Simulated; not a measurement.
C$_{4}$H$_{7}$FO$_{3}$Si

Input file:

```
crystal:
  periodic: [false, false, false]
  atoms:
    - {symbol: C, position_ang: [1.008787, 0.805074, 1.047627]}
    - {symbol: C, position_ang: [-0.068358, -0.120690, 1.609897]}
    - {symbol: C, position_ang: [-1.360989, -0.125413, 0.789533]}
    - {symbol: C, position_ang: [-2.041494, 1.264580, 0.806228]}
    - {symbol: F, position_ang: [-3.032554, 0.021145, -2.444694]}
    - {symbol: O, position_ang: [-1.115023, -0.520507, -0.571424]}
    - {symbol: O, position_ang: [-2.268667, 1.731133, -0.472101]}
    - {symbol: O, position_ang: [-2.334822, 1.883007, 1.796006]}
    - {symbol: Si, position_ang: [-1.753214, 0.597102, -1.630829]}
    - {symbol: H, position_ang: [1.926757, 0.766542, 1.665846]}
    - {symbol: H, position_ang: [0.669362, 1.861878, 1.028126]}
    - {symbol: H, position_ang: [1.286747, 0.511379, 0.015596]}
    - {symbol: H, position_ang: [-0.349054, 0.181389, 2.640313]}
    - {symbol: H, position_ang: [0.303065, -1.164716, 1.665104]}
    - {symbol: H, position_ang: [-2.083685, -0.839878, 1.244495]}
    - {symbol: H, position_ang: [-0.804800, 1.146920, -2.625554]}
basis:
  gaussian: {orbitals: def2-SVPD}
magnetization: {spin_polarized: false}
hamiltonian: {xc: pbe0}
output: {forces: true, orbitals: {seedname: orbitals}}
```

Command:

```sh
dft run input.yaml --threads 4 --pin off --max-ram 7830MiB --events-out events.jsonl --progress --plain --runs-dir runs
```

Geometry: PBE-D3(BJ)/def2-SVP.

Method: isolated molecule in a Gaussian basis; Kohn-Sham density functional theory, functional PBE0.

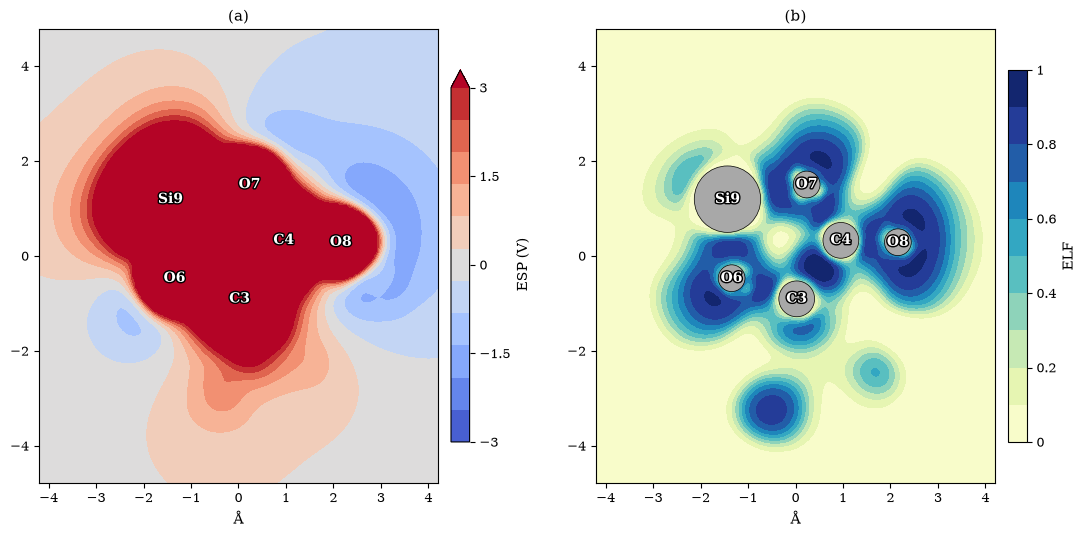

Figure 1. (a) molecular electrostatic potential; (b) ELF on the plane of atoms C3, O6 and Si9. Grey discs cover the atomic cores in the ELF map.

**Describe what can be read from this map.**

The plane passes through C, O and Si nuclei.
C–O (1.20 Å): the ELF peaks at about 0.85 between the atoms (a multiple bond).
C–C (1.55 Å): the ELF peaks at about 1 between the atoms; localised, covalent bonding.
Si–O (1.67 Å): the ELF peaks at about 0.90 between the atoms (a polar covalent bond).
C–O (1.38 Å): the ELF peaks at about 0.85 between the atoms (a polar covalent bond).
The ELF also peaks beside O6, O8 and O7, away from the bonds: lone-pair regions.
In this plane, outside the dense part of the molecule, the potential is most negative (−1.8 V) near O8.

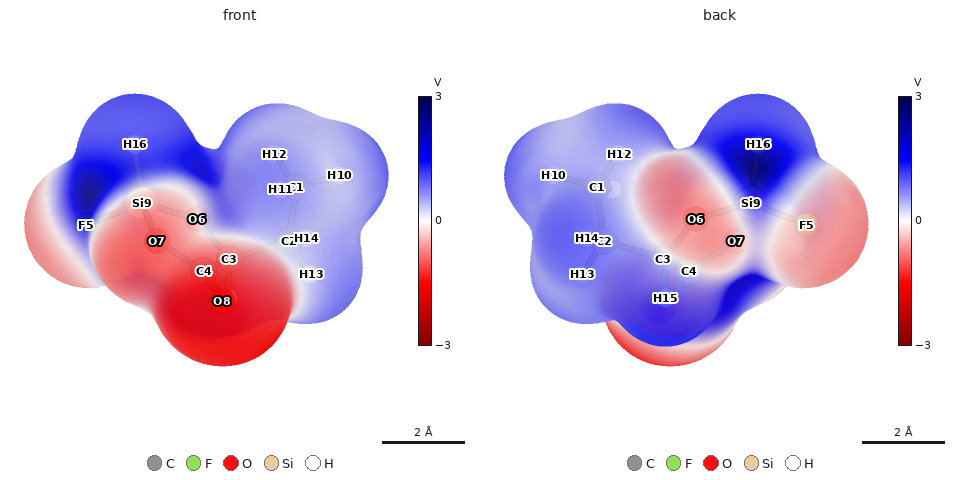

Figure 2. The molecular electrostatic potential painted on the density surface at 0.002 e/bohr³, seen from the front and from behind; red is negative and blue positive.

**Which sites attract a positive test charge, and which a negative one?**

A positive charge is drawn to the negative regions and a negative charge to the positive ones. The most negative region (about −1.6 V) lies over O8, the most positive (about +2.4 V) over Si9. O8 is a likely acceptor of a hydrogen bond.

**How polar is the molecule by this calculation?**

Its dipole moment is 2.98 D.

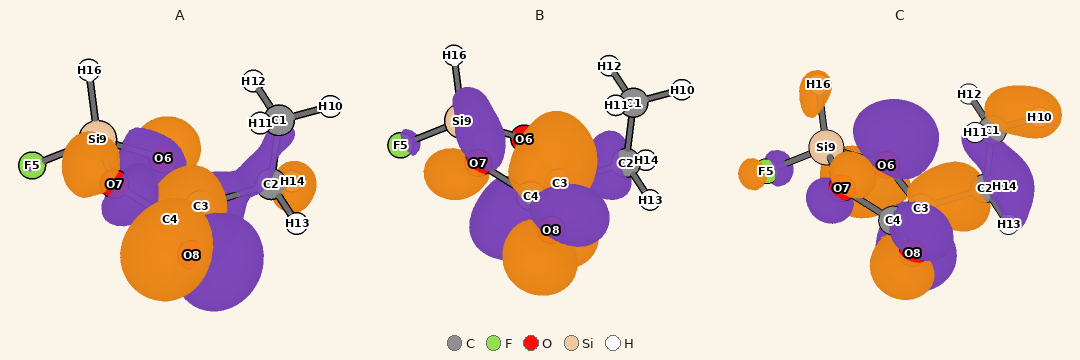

Figure 3. Three frontier orbitals at ±0.08 Å⁻³ᐟ² (orange and purple are the two phases), in no order.

**Which picture is the HOMO−1, the HOMO and the LUMO?**

C is the HOMO−1 (−9.21 eV). By Hirshfeld shares it lies mainly on O6 (about 40 %), C3 (about 15 %), O8 (about 10 %), C2 (about 10 %) and H15 (about 10 %). A is the HOMO (−8.51 eV). It lies mainly on O8 (about 55 %), C4 (about 10 %), C3 (about 10 %), O7 (about 10 %) and O6 (about 5 %). B is the LUMO (−0.70 eV). It lies mainly on C4 (about 40 %), O8 (about 25 %), O7 (about 10 %) and C3 (about 5 %); π-antibonding (π*) across C4–O8.

**What is the HOMO–LUMO gap?**

7.81 eV between the orbital energies.

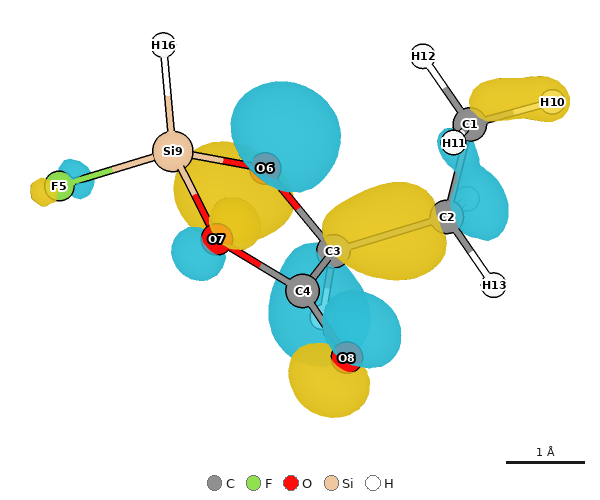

Figure 4. The HOMO−1 at ±0.15 Å⁻³ᐟ² (yellow and cyan are the two phases), seen at a tilt.

**What is the character of this orbital?**

By Hirshfeld shares it lies mainly on O6 (about 40 %), C3 (about 15 %), O8 (about 10 %), C2 (about 10 %) and H15 (about 10 %). Its energy is −9.21 eV.

Cost: the run behind this (16 atoms in its input) took 11 s of wall time on 4 threads of Arm Neoverse V1. The host was shared with other jobs. The program was a development build.
